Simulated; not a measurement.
**Run report: SiH4ClF, molecular dynamics (part 1 of 4)**

- system: SiH4ClF
- method: RKS B3LYP/6-31G*

It belongs to a series of runs on one base structure; here: dynamics from the highest image of the converged band. Figures and captions count atoms from 1; the log counts them from 0 in places.

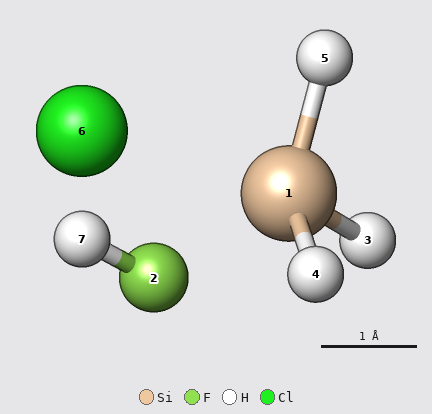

*The structure as given in the input (ball-and-stick view, seen at a tilt; atoms are numbered from 1 in the order of the input).*

Bond lengths as drawn: F–H 1.04 Å and H–Si 1.47 to 1.49 Å.

**Key numbers**

```json
{"quantity": "outcome", "value": "finished"}
{"quantity": "mean temperature over the second half", "value": "1326 K"}
{"quantity": "trajectory", "value": "200 steps, 100 fs"}
{"quantity": "ensemble", "value": "nve"}
{"quantity": "temperature in the input", "value": "100.0 K"}
{"quantity": "time step", "value": "0.5 fs"}
{"quantity": "potential energy (last step)", "value": "−23182.7413 eV"}
{"quantity": "mean-field energy (last step)", "value": "−23182.7413 eV"}
{"quantity": "largest force (length of the vector) (last step)", "value": "1.905 eV/Å"}
{"quantity": "hardware", "value": "1 thread of Arm Neoverse V1, 24 GiB of memory available, shared host"}
{"quantity": "wall time", "value": "6.9 min"}
{"quantity": "peak memory", "value": "0.11 GiB"}
```

**Notes**

So short a trajectory is not equilibrated.

**The input**
```yaml
crystal:
  periodic: [false, false, false]
  atoms:
    - { symbol: Si, position_ang: [-0.154877, -0.044454, -0.077434] }
    - { symbol: F, position_ang: [-0.140245, 0.271168, 1.865651] }
    - { symbol: H, position_ang: [1.316636, -0.100498, 0.1414] }
    - { symbol: H, position_ang: [-0.467092, 1.242342, -0.725479] }
    - { symbol: H, position_ang: [-0.434011, -1.270722, -0.856845] }
    - { symbol: Cl, position_ang: [-2.424838, -0.259648, 0.799873] }
    - { symbol: H, position_ang: [-1.166774, 0.161812, 1.949433] }
basis:
  gaussian: { orbitals: "6-31G*" }
hamiltonian:
  xc: b3lyp
md:
  timestep: 0.5
  n_steps: 200
  ensemble: nve
  temperature: 100.0
  initial_velocities: maxwell_boltzmann
  seed: 10496
```

Launch command:
```bash
dft run input.yaml --threads 1 --pin off --max-ram 2048MiB --backend cpu --events-out ev --progress --plain --runs-dir out
```

**The program's output**
```
Engine: dft, aarch64-unknown-linux-gnu
Functional definition: B3LYP
  parameter a0 = 0.2
  parameter ax = 0.72
  parameter ac = 0.81
  exchange = (1 - a0 - ax)*slater_x + ax*b88_x + a0*exact_x
  correlation = (1 - ac)*vwn_rpa_c + ac*lyp_c
637 factors; integrals over basis functions are off by at most 7.5e-4 eV
mean field evaluation 1: about -23180.8410 eV, gradient 2.4e1 eV
mean field evaluation 2: about -23180.5574 eV, gradient 3.0e1 eV
mean field evaluation 4: about -23181.9495 eV, gradient 1.3e0 eV
mean field evaluation 8: about -23181.9658 eV, gradient 5.9e-3 eV
mean field -23181.96577773 eV, -851.9215290309 hartree, gradient 4.2e-5 eV, S^2 0.000000; 0 other end points of the search recorded, 0 dependent functions left out
the calculation of the forces begins
reference -23181.96599630 eV, -851.9215370630 hartree; 22, 22 occupied and 39, 39 virtual orbitals, 637 factors
md step     0: t =     0.00 fs  T =   100.0 K  F+E_penalty+E_count = -23181.96577773 eV  E_kin = 0.064630 eV  conserved = -23181.90114773 eV  (23 SCF iters)
these checks for a lower state are left out or cut short: starts, cluster_reference, orbital_swaps, neighbouring_geometries, increment
637 factors; integrals over basis functions are off by at most 7.6e-4 eV
mean field evaluation 16: about -23181.9651 eV, gradient 6.1e-4 eV
mean field -23181.96512849 eV, -851.9215051717 hartree, gradient 1.6e-5 eV, S^2 0.000000; 0 other end points of the search recorded, 0 dependent functions left out
the calculation of the forces begins
reference -23181.96534730 eV, -851.9215132127 hartree; 22, 22 occupied and 39, 39 virtual orbitals, 637 factors
md step     1: t =     0.50 fs  T =    99.0 K  F+E_penalty+E_count = -23181.96512849 eV  E_kin = 0.063985 eV  conserved = -23181.90114362 eV  (23 SCF iters)
[... from here on the SCF iterations and repeated set-up lines of each step are left out, up to the last step ...]
md step     2: t =     1.00 fs  T =    95.9 K  F+E_penalty+E_count = -23181.96309942 eV  E_kin = 0.061972 eV  conserved = -23181.90112747 eV  (23 SCF iters)
md step     3: t =     1.50 fs  T =    91.1 K  F+E_penalty+E_count = -23181.95995471 eV  E_kin = 0.058853 eV  conserved = -23181.90110175 eV  (23 SCF iters)
md step     4: t =     2.00 fs  T =    85.2 K  F+E_penalty+E_count = -23181.95610877 eV  E_kin = 0.055038 eV  conserved = -23181.90107090 eV  (23 SCF iters)
md step     5: t =     2.50 fs  T =    78.9 K  F+E_penalty+E_count = -23181.95205612 eV  E_kin = 0.051016 eV  conserved = -23181.90104024 eV  (23 SCF iters)
md step     6: t =     3.00 fs  T =    73.1 K  F+E_penalty+E_count = -23181.94828345 eV  E_kin = 0.047268 eV  conserved = -23181.90101574 eV  (23 SCF iters)
md step     7: t =     3.50 fs  T =    68.4 K  F+E_penalty+E_count = -23181.94517808 eV  E_kin = 0.044176 eV  conserved = -23181.90100220 eV  (22 SCF iters)
md step     8: t =     4.00 fs  T =    64.9 K  F+E_penalty+E_count = -23181.94295325 eV  E_kin = 0.041951 eV  conserved = -23181.90100234 eV  (23 SCF iters)
md step     9: t =     4.50 fs  T =    62.8 K  F+E_penalty+E_count = -23181.94160611 eV  E_kin = 0.040590 eV  conserved = -23181.90101622 eV  (23 SCF iters)
md step    10: t =     5.00 fs  T =    61.7 K  F+E_penalty+E_count = -23181.94091900 eV  E_kin = 0.039878 eV  conserved = -23181.90104091 eV  (23 SCF iters)
md step    11: t =     5.50 fs  T =    61.0 K  F+E_penalty+E_count = -23181.94050756 eV  E_kin = 0.039437 eV  conserved = -23181.90107068 eV  (23 SCF iters)
md step    12: t =     6.00 fs  T =    60.1 K  F+E_penalty+E_count = -23181.93991059 eV  E_kin = 0.038812 eV  conserved = -23181.90109825 eV  (23 SCF iters)
md step    13: t =     6.50 fs  T =    58.2 K  F+E_penalty+E_count = -23181.93870594 eV  E_kin = 0.037590 eV  conserved = -23181.90111593 eV  (23 SCF iters)
md step    14: t =     7.00 fs  T =    54.9 K  F+E_penalty+E_count = -23181.93663008 eV  E_kin = 0.035512 eV  conserved = -23181.90111769 eV  (23 SCF iters)
md step    15: t =     7.50 fs  T =    50.4 K  F+E_penalty+E_count = -23181.93367014 eV  E_kin = 0.032569 eV  conserved = -23181.90110122 eV  (23 SCF iters)
md step    16: t =     8.00 fs  T =    44.9 K  F+E_penalty+E_count = -23181.93009688 eV  E_kin = 0.029027 eV  conserved = -23181.90106953 eV  (23 SCF iters)
md step    17: t =     8.50 fs  T =    39.3 K  F+E_penalty+E_count = -23181.92641526 eV  E_kin = 0.025384 eV  conserved = -23181.90103080 eV  (23 SCF iters)
md step    18: t =     9.00 fs  T =    34.4 K  F+E_penalty+E_count = -23181.92323556 eV  E_kin = 0.022239 eV  conserved = -23181.90099625 eV  (22 SCF iters)
md step    19: t =     9.50 fs  T =    31.1 K  F+E_penalty+E_count = -23181.92109978 eV  E_kin = 0.020124 eV  conserved = -23181.90097611 eV  (22 SCF iters)
md step    20: t =    10.00 fs  T =    29.9 K  F+E_penalty+E_count = -23181.92032492 eV  E_kin = 0.019350 eV  conserved = -23181.90097536 eV  (24 SCF iters)
md step    21: t =    10.50 fs  T =    30.8 K  F+E_penalty+E_count = -23181.92092482 eV  E_kin = 0.019933 eV  conserved = -23181.90099224 eV  (23 SCF iters)
md step    22: t =    11.00 fs  T =    33.4 K  F+E_penalty+E_count = -23181.92263689 eV  E_kin = 0.021618 eV  conserved = -23181.90101934 eV  (22 SCF iters)
md step    23: t =    11.50 fs  T =    37.1 K  F+E_penalty+E_count = -23181.92503444 eV  E_kin = 0.023987 eV  conserved = -23181.90104713 eV  (22 SCF iters)
md step    24: t =    12.00 fs  T =    41.2 K  F+E_penalty+E_count = -23181.92767124 eV  E_kin = 0.026603 eV  conserved = -23181.90106867 eV  (22 SCF iters)
md step    25: t =    12.50 fs  T =    45.1 K  F+E_penalty+E_count = -23181.93019765 eV  E_kin = 0.029118 eV  conserved = -23181.90108014 eV  (22 SCF iters)
md step    26: t =    13.00 fs  T =    48.5 K  F+E_penalty+E_count = -23181.93242091 eV  E_kin = 0.031339 eV  conserved = -23181.90108181 eV  (22 SCF iters)
md step    27: t =    13.50 fs  T =    51.4 K  F+E_penalty+E_count = -23181.93430441 eV  E_kin = 0.033228 eV  conserved = -23181.90107641 eV  (22 SCF iters)
md step    28: t =    14.00 fs  T =    53.9 K  F+E_penalty+E_count = -23181.93592705 eV  E_kin = 0.034860 eV  conserved = -23181.90106751 eV  (22 SCF iters)
md step    29: t =    14.50 fs  T =    56.3 K  F+E_penalty+E_count = -23181.93742758 eV  E_kin = 0.036369 eV  conserved = -23181.90105834 eV  (22 SCF iters)
md step    30: t =    15.00 fs  T =    58.6 K  F+E_penalty+E_count = -23181.93895237 eV  E_kin = 0.037901 eV  conserved = -23181.90105121 eV  (22 SCF iters)
md step    31: t =    15.50 fs  T =    61.2 K  F+E_penalty+E_count = -23181.94061622 eV  E_kin = 0.039569 eV  conserved = -23181.90104756 eV  (23 SCF iters)
md step    32: t =    16.00 fs  T =    64.1 K  F+E_penalty+E_count = -23181.94247756 eV  E_kin = 0.041430 eV  conserved = -23181.90104785 eV  (23 SCF iters)
md step    33: t =    16.50 fs  T =    67.3 K  F+E_penalty+E_count = -23181.94452828 eV  E_kin = 0.043476 eV  conserved = -23181.90105227 eV  (23 SCF iters)
md step    34: t =    17.00 fs  T =    70.6 K  F+E_penalty+E_count = -23181.94669537 eV  E_kin = 0.045636 eV  conserved = -23181.90105978 eV  (23 SCF iters)
md step    35: t =    17.50 fs  T =    73.9 K  F+E_penalty+E_count = -23181.94885798 eV  E_kin = 0.047790 eV  conserved = -23181.90106833 eV  (23 SCF iters)
md step    36: t =    18.00 fs  T =    77.1 K  F+E_penalty+E_count = -23181.95087894 eV  E_kin = 0.049804 eV  conserved = -23181.90107536 eV  (22 SCF iters)
md step    37: t =    18.50 fs  T =    79.8 K  F+E_penalty+E_count = -23181.95264576 eV  E_kin = 0.051567 eV  conserved = -23181.90107829 eV  (23 SCF iters)
md step    38: t =    19.00 fs  T =    82.1 K  F+E_penalty+E_count = -23181.95411080 eV  E_kin = 0.053035 eV  conserved = -23181.90107562 eV  (23 SCF iters)
md step    39: t =    19.50 fs  T =    83.9 K  F+E_penalty+E_count = -23181.95531327 eV  E_kin = 0.054245 eV  conserved = -23181.90106801 eV  (23 SCF iters)
md step    40: t =    20.00 fs  T =    85.6 K  F+E_penalty+E_count = -23181.95636784 eV  E_kin = 0.055309 eV  conserved = -23181.90105854 eV  (23 SCF iters)
md step    41: t =    20.50 fs  T =    87.2 K  F+E_penalty+E_count = -23181.95741691 eV  E_kin = 0.056365 eV  conserved = -23181.90105174 eV  (23 SCF iters)
md step    42: t =    21.00 fs  T =    89.0 K  F+E_penalty+E_count = -23181.95856190 eV  E_kin = 0.057511 eV  conserved = -23181.90105137 eV  (24 SCF iters)
md step    43: t =    21.50 fs  T =    90.9 K  F+E_penalty+E_count = -23181.95980546 eV  E_kin = 0.058747 eV  conserved = -23181.90105863 eV  (22 SCF iters)
md step    44: t =    22.00 fs  T =    92.8 K  F+E_penalty+E_count = -23181.96103454 eV  E_kin = 0.059964 eV  conserved = -23181.90107104 eV  (23 SCF iters)
md step    45: t =    22.50 fs  T =    94.3 K  F+E_penalty+E_count = -23181.96205793 eV  E_kin = 0.060974 eV  conserved = -23181.90108353 eV  (23 SCF iters)
md step    46: t =    23.00 fs  T =    95.3 K  F+E_penalty+E_count = -23181.96268364 eV  E_kin = 0.061593 eV  conserved = -23181.90109059 eV  (23 SCF iters)
md step    47: t =    23.50 fs  T =    95.5 K  F+E_penalty+E_count = -23181.96280361 eV  E_kin = 0.061715 eV  conserved = -23181.90108852 eV  (22 SCF iters)
md step    48: t =    24.00 fs  T =    95.0 K  F+E_penalty+E_count = -23181.96245158 eV  E_kin = 0.061375 eV  conserved = -23181.90107657 eV  (23 SCF iters)
md step    49: t =    24.50 fs  T =    94.0 K  F+E_penalty+E_count = -23181.96181526 eV  E_kin = 0.060758 eV  conserved = -23181.90105699 eV  (23 SCF iters)
md step    50: t =    25.00 fs  T =    93.1 K  F+E_penalty+E_count = -23181.96120263 eV  E_kin = 0.060169 eV  conserved = -23181.90103394 eV  (23 SCF iters)
md step    51: t =    25.50 fs  T =    92.8 K  F+E_penalty+E_count = -23181.96097748 eV  E_kin = 0.059965 eV  conserved = -23181.90101223 eV  (23 SCF iters)
md step    52: t =    26.00 fs  T =    93.6 K  F+E_penalty+E_count = -23181.96148362 eV  E_kin = 0.060487 eV  conserved = -23181.90099618 eV  (23 SCF iters)
md step    53: t =    26.50 fs  T =    95.9 K  F+E_penalty+E_count = -23181.96297559 eV  E_kin = 0.061986 eV  conserved = -23181.90098915 eV  (23 SCF iters)
md step    54: t =    27.00 fs  T =    99.9 K  F+E_penalty+E_count = -23181.96556646 eV  E_kin = 0.064574 eV  conserved = -23181.90099244 eV  (23 SCF iters)
md step    55: t =    27.50 fs  T =   105.5 K  F+E_penalty+E_count = -23181.96920195 eV  E_kin = 0.068196 eV  conserved = -23181.90100641 eV  (23 SCF iters)
md step    56: t =    28.00 fs  T =   112.4 K  F+E_penalty+E_count = -23181.97365929 eV  E_kin = 0.072630 eV  conserved = -23181.90102932 eV  (23 SCF iters)
md step    57: t =    28.50 fs  T =   119.9 K  F+E_penalty+E_count = -23181.97857570 eV  E_kin = 0.077518 eV  conserved = -23181.90105777 eV  (23 SCF iters)
md step    58: t =    29.00 fs  T =   127.5 K  F+E_penalty+E_count = -23181.98350479 eV  E_kin = 0.082418 eV  conserved = -23181.90108670 eV  (23 SCF iters)
md step    59: t =    29.50 fs  T =   134.4 K  F+E_penalty+E_count = -23181.98799909 eV  E_kin = 0.086890 eV  conserved = -23181.90110955 eV  (23 SCF iters)
md step    60: t =    30.00 fs  T =   140.2 K  F+E_penalty+E_count = -23181.99171281 eV  E_kin = 0.090593 eV  conserved = -23181.90111993 eV  (22 SCF iters)
md step    61: t =    30.50 fs  T =   144.5 K  F+E_penalty+E_count = -23181.99450543 eV  E_kin = 0.093393 eV  conserved = -23181.90111247 eV  (23 SCF iters)
md step    62: t =    31.00 fs  T =   147.7 K  F+E_penalty+E_count = -23181.99652002 eV  E_kin = 0.095434 eV  conserved = -23181.90108586 eV  (23 SCF iters)
md step    63: t =    31.50 fs  T =   150.3 K  F+E_penalty+E_count = -23181.99819624 eV  E_kin = 0.097151 eV  conserved = -23181.90104496 eV  (24 SCF iters)
md step    64: t =    32.00 fs  T =   153.5 K  F+E_penalty+E_count = -23182.00018752 eV  E_kin = 0.099186 eV  conserved = -23181.90100137 eV  (23 SCF iters)
md step    65: t =    32.50 fs  T =   158.1 K  F+E_penalty+E_count = -23182.00318019 eV  E_kin = 0.102210 eV  conserved = -23181.90096994 eV  (23 SCF iters)
md step    66: t =    33.00 fs  T =   165.1 K  F+E_penalty+E_count = -23182.00766437 eV  E_kin = 0.106701 eV  conserved = -23181.90096296 eV  (23 SCF iters)
md step    67: t =    33.50 fs  T =   174.5 K  F+E_penalty+E_count = -23182.01374647 eV  E_kin = 0.112762 eV  conserved = -23181.90098436 eV  (23 SCF iters)
md step    68: t =    34.00 fs  T =   185.8 K  F+E_penalty+E_count = -23182.02109301 eV  E_kin = 0.120066 eV  conserved = -23181.90102696 eV  (23 SCF iters)
md step    69: t =    34.50 fs  T =   198.0 K  F+E_penalty+E_count = -23182.02904268 eV  E_kin = 0.127967 eV  conserved = -23181.90107553 eV  (23 SCF iters)
md step    70: t =    35.00 fs  T =   210.0 K  F+E_penalty+E_count = -23182.03684118 eV  E_kin = 0.135728 eV  conserved = -23181.90111347 eV  (23 SCF iters)
md step    71: t =    35.50 fs  T =   220.9 K  F+E_penalty+E_count = -23182.04389886 eV  E_kin = 0.142770 eV  conserved = -23181.90112914 eV  (22 SCF iters)
md step    72: t =    36.00 fs  T =   230.3 K  F+E_penalty+E_count = -23182.04997183 eV  E_kin = 0.148852 eV  conserved = -23181.90111948 eV  (22 SCF iters)
md step    73: t =    36.50 fs  T =   238.5 K  F+E_penalty+E_count = -23182.05521244 eV  E_kin = 0.154123 eV  conserved = -23181.90108940 eV  (22 SCF iters)
md step    74: t =    37.00 fs  T =   246.1 K  F+E_penalty+E_count = -23182.06009396 eV  E_kin = 0.159045 eV  conserved = -23181.90104916 eV  (23 SCF iters)
md step    75: t =    37.50 fs  T =   254.1 K  F+E_penalty+E_count = -23182.06524993 eV  E_kin = 0.164239 eV  conserved = -23181.90101059 eV  (23 SCF iters)
md step    76: t =    38.00 fs  T =   263.5 K  F+E_penalty+E_count = -23182.07128463 eV  E_kin = 0.170300 eV  conserved = -23181.90098493 eV  (23 SCF iters)
md step    77: t =    38.50 fs  T =   274.8 K  F+E_penalty+E_count = -23182.07860109 eV  E_kin = 0.177622 eV  conserved = -23181.90097903 eV  (23 SCF iters)
md step    78: t =    39.00 fs  T =   288.3 K  F+E_penalty+E_count = -23182.08729145 eV  E_kin = 0.186297 eV  conserved = -23181.90099445 eV  (23 SCF iters)
md step    79: t =    39.50 fs  T =   303.4 K  F+E_penalty+E_count = -23182.09711710 eV  E_kin = 0.196091 eV  conserved = -23181.90102581 eV  (24 SCF iters)
md step    80: t =    40.00 fs  T =   319.6 K  F+E_penalty+E_count = -23182.10759797 eV  E_kin = 0.206537 eV  conserved = -23181.90106109 eV  (24 SCF iters)
md step    81: t =    40.50 fs  T =   335.9 K  F+E_penalty+E_count = -23182.11820409 eV  E_kin = 0.217120 eV  conserved = -23181.90108454 eV  (24 SCF iters)
md step    82: t =    41.00 fs  T =   352.0 K  F+E_penalty+E_count = -23182.12860071 eV  E_kin = 0.227518 eV  conserved = -23181.90108254 eV  (24 SCF iters)
md step    83: t =    41.50 fs  T =   367.9 K  F+E_penalty+E_count = -23182.13885017 eV  E_kin = 0.237798 eV  conserved = -23181.90105207 eV  (24 SCF iters)
md step    84: t =    42.00 fs  T =   384.4 K  F+E_penalty+E_count = -23182.14944747 eV  E_kin = 0.248442 eV  conserved = -23181.90100579 eV  (25 SCF iters)
md step    85: t =    42.50 fs  T =   402.5 K  F+E_penalty+E_count = -23182.16111584 eV  E_kin = 0.260147 eV  conserved = -23181.90096890 eV  (23 SCF iters)
md step    86: t =    43.00 fs  T =   423.1 K  F+E_penalty+E_count = -23182.17441974 eV  E_kin = 0.273454 eV  conserved = -23181.90096595 eV  (22 SCF iters)
md step    87: t =    43.50 fs  T =   446.2 K  F+E_penalty+E_count = -23182.18939909 eV  E_kin = 0.288395 eV  conserved = -23181.90100421 eV  (22 SCF iters)
md step    88: t =    44.00 fs  T =   471.0 K  F+E_penalty+E_count = -23182.20546427 eV  E_kin = 0.304397 eV  conserved = -23181.90106734 eV  (22 SCF iters)
md step    89: t =    44.50 fs  T =   495.9 K  F+E_penalty+E_count = -23182.22164504 eV  E_kin = 0.320520 eV  conserved = -23181.90112473 eV  (23 SCF iters)
md step    90: t =    45.00 fs  T =   519.7 K  F+E_penalty+E_count = -23182.23705813 eV  E_kin = 0.335909 eV  conserved = -23181.90114893 eV  (23 SCF iters)
md step    91: t =    45.50 fs  T =   541.9 K  F+E_penalty+E_count = -23182.25132962 eV  E_kin = 0.350200 eV  conserved = -23181.90112949 eV  (23 SCF iters)
md step    92: t =    46.00 fs  T =   562.7 K  F+E_penalty+E_count = -23182.26476116 eV  E_kin = 0.363685 eV  conserved = -23181.90107567 eV  (23 SCF iters)
md step    93: t =    46.50 fs  T =   583.6 K  F+E_penalty+E_count = -23182.27819295 eV  E_kin = 0.377183 eV  conserved = -23181.90100984 eV  (22 SCF iters)
md step    94: t =    47.00 fs  T =   606.1 K  F+E_penalty+E_count = -23182.29265988 eV  E_kin = 0.391703 eV  conserved = -23181.90095714 eV  (22 SCF iters)
md step    95: t =    47.50 fs  T =   631.4 K  F+E_penalty+E_count = -23182.30899542 eV  E_kin = 0.408058 eV  conserved = -23181.90093731 eV  (21 SCF iters)
md step    96: t =    48.00 fs  T =   660.0 K  F+E_penalty+E_count = -23182.32751977 eV  E_kin = 0.426561 eV  conserved = -23181.90095901 eV  (22 SCF iters)
md step    97: t =    48.50 fs  T =   691.5 K  F+E_penalty+E_count = -23182.34790436 eV  E_kin = 0.446887 eV  conserved = -23181.90101706 eV  (23 SCF iters)
md step    98: t =    49.00 fs  T =   724.4 K  F+E_penalty+E_count = -23182.36925706 eV  E_kin = 0.468164 eV  conserved = -23181.90109308 eV  (22 SCF iters)
md step    99: t =    49.50 fs  T =   757.0 K  F+E_penalty+E_count = -23182.39041971 eV  E_kin = 0.489260 eV  conserved = -23181.90115923 eV  (22 SCF iters)
md step   100: t =    50.00 fs  T =   787.9 K  F+E_penalty+E_count = -23182.41040567 eV  E_kin = 0.509218 eV  conserved = -23181.90118772 eV  (23 SCF iters)
md step   101: t =    50.50 fs  T =   816.4 K  F+E_penalty+E_count = -23182.42882265 eV  E_kin = 0.527658 eV  conserved = -23181.90116512 eV  (23 SCF iters)
```
